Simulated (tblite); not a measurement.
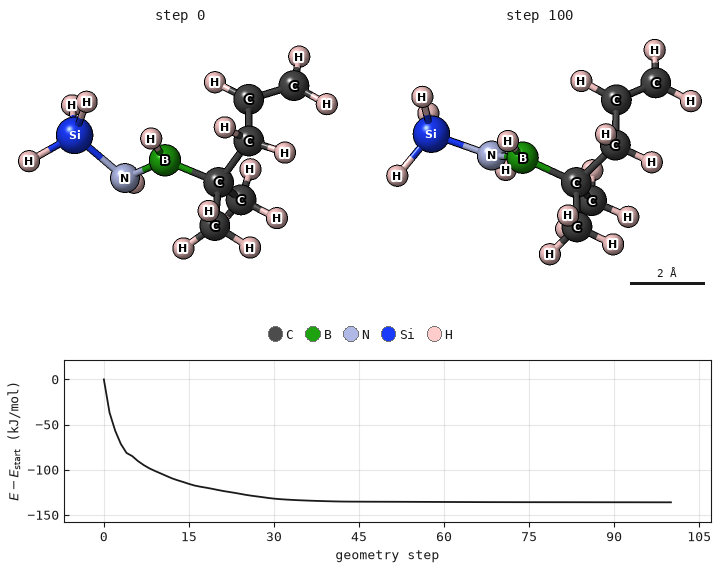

First and last geometry of a relaxation of C6H16BNSi, with the history of the run. Style: ball-and-stick. Shown at a tilt.

Level of theory: GFN2-xTB geometry optimisation, gas phase in tblite 0.8.0. 

**Read the history and describe the run.**

It converged. Over 100 geometry steps the energy falls by 136.0 kJ/mol. An H atom moves most after the best rigid fit: 0.77 Å. By element the largest moves are H 0.77 Å, N 0.65 Å, B 0.33 Å, Si 0.29 Å, C 0.26 Å. Some distances before and after: B–N 1.488 → 1.394 Å, N–Si 1.804 → 1.743 Å, C–C 1.480 → 1.533 Å, C–H 1.129 → 1.090 Å. Bond angles that change, for instance: B–N–Si 106.0° → 130.8°, C–C–C 114.2° → 124.9°, C–C–H 122.2° → 114.6°. Among other motions, groups turn about B–C by about 20°. The run took 1.7 s on 1 thread of Arm Neoverse N1, on a shared host.

```tsv
step	E − E(0), kJ/mol
0	0.00
1	-36.67
2	-56.78
3	-71.51
4	-81.36
5	-84.83
6	-90.27
7	-94.63
8	-98.30
9	-101.25
10	-103.94
15	-115.58
19	-120.90
24	-126.53
29	-131.15
34	-133.55
38	-134.50
43	-135.17
48	-135.32
53	-135.41
57	-135.51
62	-135.64
67	-135.75
72	-135.80
76	-135.83
81	-135.85
86	-135.88
91	-135.90
95	-135.93
100	-135.95
```
